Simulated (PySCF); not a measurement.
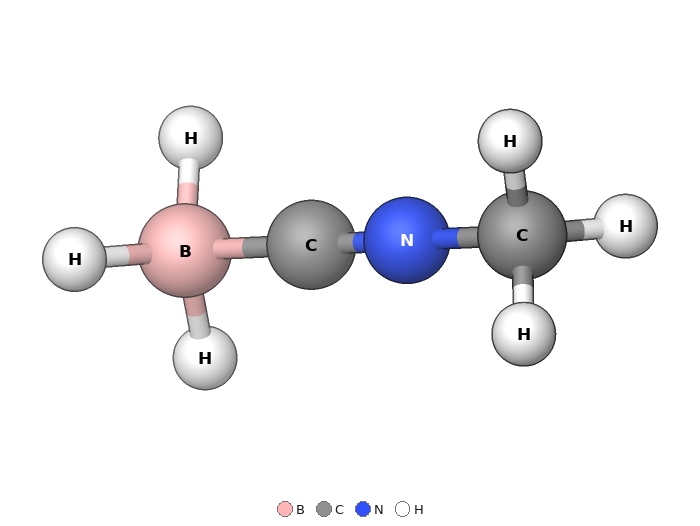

A ball-and-stick model of a molecule.

The computed structure is the end point of a PBE0-D3(BJ)/def2-SVP optimisation. No frequency run is at hand to confirm it as a minimum.

**Count the atoms of each element.**

C₂H₆BN, 10 atoms: 2 carbon, 6 hydrogen, 1 boron and 1 nitrogen.

**How many bonds of each kind are drawn?**

3 B–H, 3 C–H, 2 C–N, 1 C–B. Sticks follow a distance rule.

More results for the same structure follow; atom numbers are the same in all pictures, views and colours differ.

### Geometry

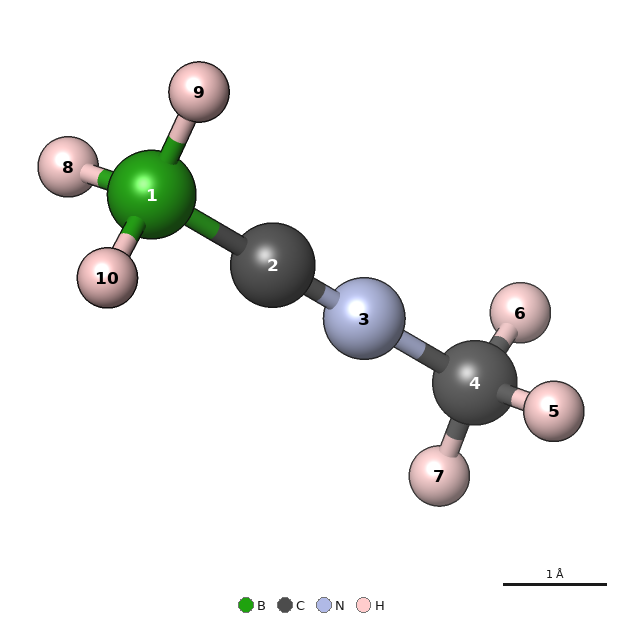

No frequency run is at hand to confirm it as a minimum.

List the bonds and their lengths.

```json
{"bond": "B1–C2", "length (Å)": "1.540"}
{"bond": "B1–H8", "length (Å)": "1.225"}
{"bond": "B1–H9", "length (Å)": "1.225"}
{"bond": "B1–H10", "length (Å)": "1.225"}
{"bond": "C2–N3", "length (Å)": "1.164"}
{"bond": "N3–C4", "length (Å)": "1.405"}
{"bond": "C4–H5", "length (Å)": "1.100"}
{"bond": "C4–H6", "length (Å)": "1.100"}
{"bond": "C4–H7", "length (Å)": "1.100"}
```

### Dipole moment

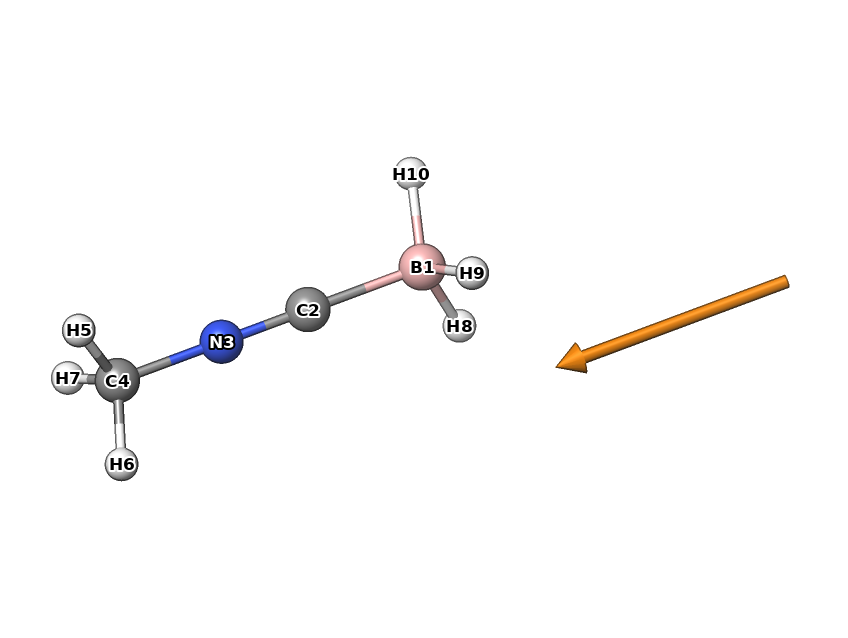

The arrow beside the molecule shows the direction of the dipole moment, from the negative to the positive end (its length means nothing). No frequency run is at hand to confirm it as a minimum. Level of theory: KT2/pcSseg-1, gas phase (PySCF 2.14.0).

**How large is the dipole moment?**

6.15 D; it points from the side of H8, H9, H10 to the side of H5, H6, H7 (the outermost atoms at the two ends).

### Polarisability

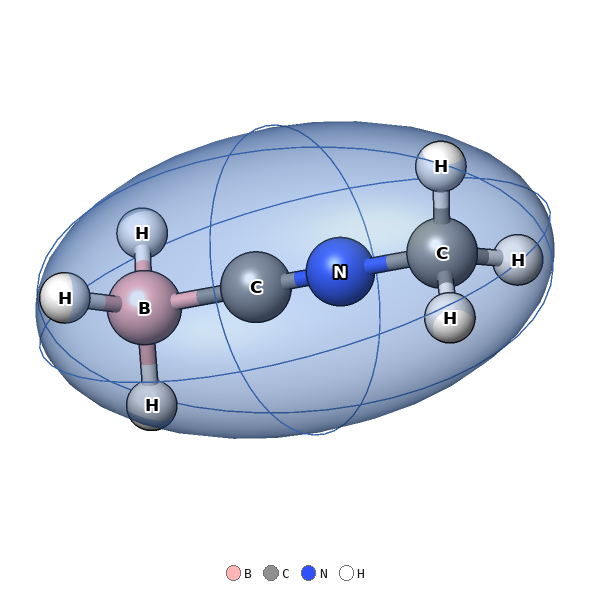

The ellipsoid shows the static dipole polarisability: its half-axes are proportional to the principal values. No frequency run is at hand to confirm it as a minimum. Method: ωB97X-D/def2-SVPD (PySCF 2.14.0).

**How large and how anisotropic is the polarisability?**

Principal values 42.1, 42.1, 79.7 bohr³; mean 54.6 bohr³ (8.10 Å³); anisotropy 37.6 bohr³, so the longest axis is 1.89 times the shortest.

### Core levels

No frequency run is at hand to confirm it as a minimum. Method: delta-SCF UKS SCAN, pcX-2 on the ionised atom (unc-x2c-TZVPall on a metal), pcseg-1 elsewhere, spin-free X2C (PySCF 2.14.0).

Give the core-electron binding energies (to vacuum) of B1 1s, C2 1s, N3 1s, C4 1s.

```json
{"atom": "B1", "level": "1s", "binding energy (eV)": "193.6"}
{"atom": "C2", "level": "1s", "binding energy (eV)": "293.1"}
{"atom": "N3", "level": "1s", "binding energy (eV)": "406.8"}
{"atom": "C4", "level": "1s", "binding energy (eV)": "293.7"}
```

Time and hardware: 4 timed runs behind this (inputs of 10 atoms) took 6.6 to 21 s of wall time each, on one thread (processor not recorded). For example: KT2/pcSseg-1 NMR shielding, 6.6 s; PBE0-D3(BJ)/def2-SVP geometry optimisation, 8.2 s; TDDFT wB97X-D/def2-SVPD, 21 s. This isn't a like-for-like benchmark.
